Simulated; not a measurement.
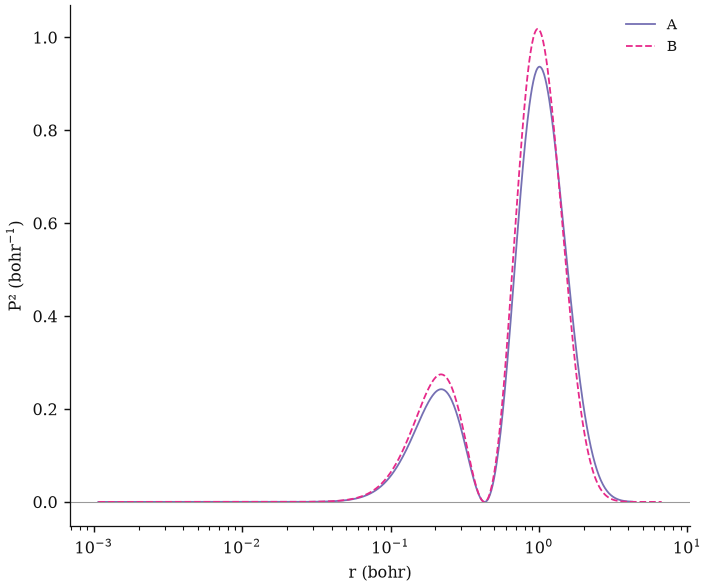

Two charge states of silver were computed: Ag³⁺ in [Kr] 4d8; Ag⁴⁺ in [Kr] 4d6 5s1. Method: scalar-relativistic Kohn-Sham, SCAN, spin-unpolarised, spherical densities, finite nucleus; computed with the in-house radial solver.

The plot shows P² of the 4d orbital in both runs (large components where relativistic).

Assign A and B.

A is Ag³⁺ in [Kr] 4d8 (⟨r⟩ = 1.24 bohr, eigenvalue −44.0 eV); B is Ag⁴⁺ in [Kr] 4d6 5s1 (⟨r⟩ = 1.17 bohr, eigenvalue −65.0 eV). Fewer electrons screen less, so the orbital shrinks.

Of two timed runs behind this, the shorter took 0.09 s of wall time and the longer 0.1 s, on one thread (processor not recorded).
